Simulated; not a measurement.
## What a change does: single-point calculation on SiH$_{2}$F

System: SiH$_{2}$F, charge −1, SMILES F[SiH2-].
Method of run A: RHF-MP2, frozen core/def2-TZVPD.

Text and figures count atoms from 1; the logs count them from 0 in places.

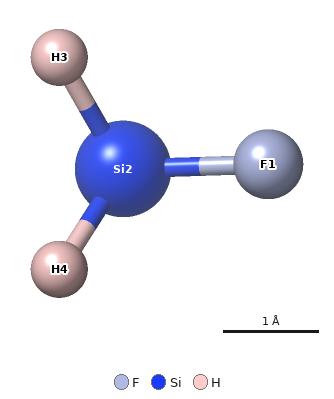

Fig. 1: The structure as given in the input (ball-and-stick view, seen on its broad side; atoms are numbered from 1 in the order of the input).

## The input, run A
```yaml
crystal:
  periodic: [false, false, false]
  atoms:
    - { symbol: F, position_ang: [1.234379, 0.574557, -0.564726] }
    - { symbol: Si, position_ang: [-0.076265, -0.384189, -0.472419] }
    - { symbol: H, position_ang: [-1.213644, 0.506668, -0.235854] }
    - { symbol: H, position_ang: [-0.002695, -1.046001, 0.831347] }
total_charge: -1
basis:
  gaussian: { orbitals: def2-TZVPD }
hamiltonian:
  xc: hf
output:
  forces: true
correlation:
  method: mp2
```

Command:
```bash
dft run input.yaml --threads 1 --pin off --max-ram 2560MiB --backend cpu --events-out ev --progress --plain --runs-dir out
```

Hardware: 1 thread of AMD EPYC (Zen 4), 10 GiB of memory available, shared host.

## Output (run A)
```
Engine: dft, x86_64-unknown-linux-gnu
Functional definition: HF
  exchange = exact_x
  correlation = 0
671 factors; integrals over basis functions are off by at most 8.9e-4 eV
mean field evaluation 1: about -10600.0712 eV, gradient 2.6e1 eV
mean field evaluation 2: about -10600.0764 eV, gradient 2.6e1 eV
mean field evaluation 4: about -10601.6708 eV, gradient 1.9e0 eV
mean field evaluation 8: about -10601.7004 eV, gradient 2.4e-3 eV
mean field -10601.70037761 eV, -389.6053027866 hartree, gradient 5.4e-6 eV, S^2 0.000000; 0 other end points of the search recorded, 0 dependent functions left out
6 core orbitals not correlated: weight in the atoms' cores, before any rotation towards them, 1.000 or more for the frozen orbitals, at most 0.000 for the correlated occupied ones
reference -10601.70037761 eV, -389.6053027866 hartree; 7, 7 occupied and 88, 88 virtual orbitals, 671 factors
second order -10.46073890 eV of doubles, -0.00000000 eV of singles
the calculation of the forces begins
Total energy: -10612.16111651 eV, -389.9897278504 hartree
Atom 0 at     1.234379     0.574557    -0.564726 Å, force     1.184711     1.216090     0.425000 eV/Å
Atom 1 at    -0.076265    -0.384189    -0.472419 Å, force    -0.738163    -2.173339    -2.324395 eV/Å
Atom 2 at    -1.213644     0.506668    -0.235854 Å, force    -0.608849     0.973006     0.609893 eV/Å
Atom 3 at    -0.002695    -1.046001     0.831347 Å, force     0.162301    -0.015757     1.289503 eV/Å
Dipole moment:     0.317027     0.426187     0.260330 e Å
```

The input of run B differs as follows (lines with − go, lines with + come):
```diff
-    - { symbol: F, position_ang: [1.234379, 0.574557, -0.564726] }
+    - { symbol: F, position_ang: [1.234849, 0.681128, -0.410209] }
-    - { symbol: H, position_ang: [-1.213644, 0.506668, -0.235854] }
-    - { symbol: H, position_ang: [-0.002695, -1.046001, 0.831347] }
+    - { symbol: H, position_ang: [-1.178747, 0.606265, -0.100614] }
+    - { symbol: H, position_ang: [0.016777, -0.926628, 0.952994] }
```

Predict how the results change.

## Output (run B)
```
Engine: dft, x86_64-unknown-linux-gnu
Functional definition: HF
  exchange = exact_x
  correlation = 0
672 factors; integrals over basis functions are off by at most 1.2e-3 eV
mean field evaluation 1: about -10600.4681 eV, gradient 2.5e1 eV
mean field evaluation 2: about -10600.4729 eV, gradient 2.5e1 eV
mean field evaluation 4: about -10601.9094 eV, gradient 1.9e0 eV
mean field evaluation 8: about -10601.9381 eV, gradient 1.0e-3 eV
mean field -10601.93809615 eV, -389.6140387818 hartree, gradient 3.0e-6 eV, S^2 0.000000; 0 other end points of the search recorded, 0 dependent functions left out
6 core orbitals not correlated: weight in the atoms' cores, before any rotation towards them, 1.000 or more for the frozen orbitals, at most 0.000 for the correlated occupied ones
reference -10601.93809615 eV, -389.6140387818 hartree; 7, 7 occupied and 88, 88 virtual orbitals, 672 factors
second order -10.51596873 eV of doubles, -0.00000000 eV of singles
the calculation of the forces begins
Total energy: -10612.45406488 eV, -390.0004935046 hartree
Atom 0 at     1.234849     0.681128    -0.410209 Å, force     0.252116     0.205490     0.012891 eV/Å
Atom 1 at    -0.076265    -0.384189    -0.472419 Å, force    -0.101418    -0.274031    -0.283609 eV/Å
Atom 2 at    -1.178747     0.606265    -0.100614 Å, force    -0.163086     0.146767     0.058036 eV/Å
Atom 3 at     0.016777    -0.926628     0.952994 Å, force     0.012389    -0.078226     0.212681 eV/Å
Dipole moment:     0.252152     0.281329     0.123189 e Å
```

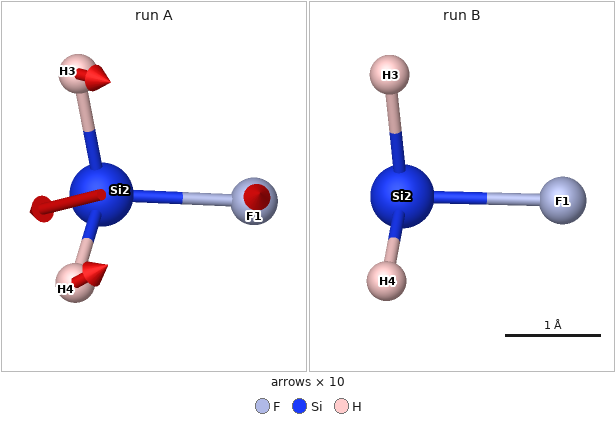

Fig. 2: The two input geometries at one scale (ball-and-stick view, seen at a tilt). The red arrows on the first give the shifts of the atoms after the best rigid fit, magnified 10 times. The largest move after the best rigid fit is that of Si2, 0.13 Å. Largest moves by element: Si 0.13 Å, F 0.05 Å, H 0.05 Å. Among the contacts that change: F1–Si2 1.626 → 1.691 Å, Si2–H3 1.464 → 1.528 Å.

## The two runs side by side

| quantity | run A | run B |
| --- | --- | --- |
| outcome | converged | converged |
| total energy (hartree) | −389.989728 | – |
| largest force (eV/Å) | 3.267 | – |
| basis functions | 95 | – |
| wall time (shared host) | 1.2 s | 3 min |
